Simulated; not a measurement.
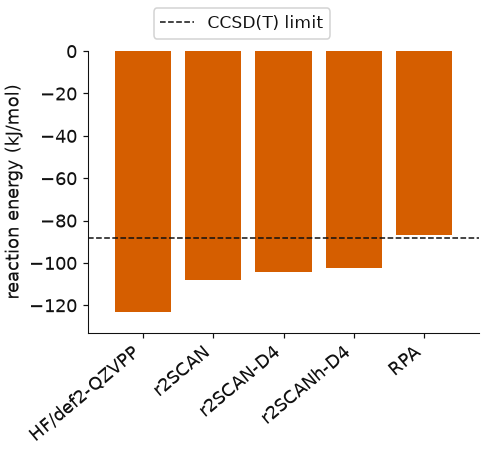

Electronic reaction energy of C₃H₈Cl₂FHfN (CC(C)[NH][Hf]([F])([Cl])[Cl]) + HF (F) → HfCl₂F₂ ([F][Hf]([F])([Cl])[Cl]) + C₃H₉N (CC(C)N) (SMILES in brackets) at several levels (functionals in def2-TZVPP unless a basis is named), isolated molecules at PBE0-D4 triple-zeta geometries, minima by their frequencies, no zero-point or thermal terms. The line is frozen-core CCSD(T) at the basis limit (MP2 extrapolated from triple and quadruple zeta, plus CCSD(T) less MP2 in a smaller set). RPA holds a correlation term that converges slowly with the basis, so part of the distance to the limit is basis error. No dispersion term is added to r2SCAN. Core potentials past Kr.

Which level comes closest to the line (CCSD(T) limit), and which misses most?

Answer. Closest RPA (−86.9 kJ/mol), against −88.2 kJ/mol; farthest HF/def2-QZVPP (−123.2 kJ/mol).

What range do the values span, the line included?

Answer. From −123.2 kJ/mol (HF/def2-QZVPP) to −86.9 kJ/mol (RPA).

Caveats: outer-core shells are correlated without core-valence functions, which makes the correlated values less sure; spin-orbit coupling is left out, and with Hf it can shift these values; one conformer of each flexible molecule.
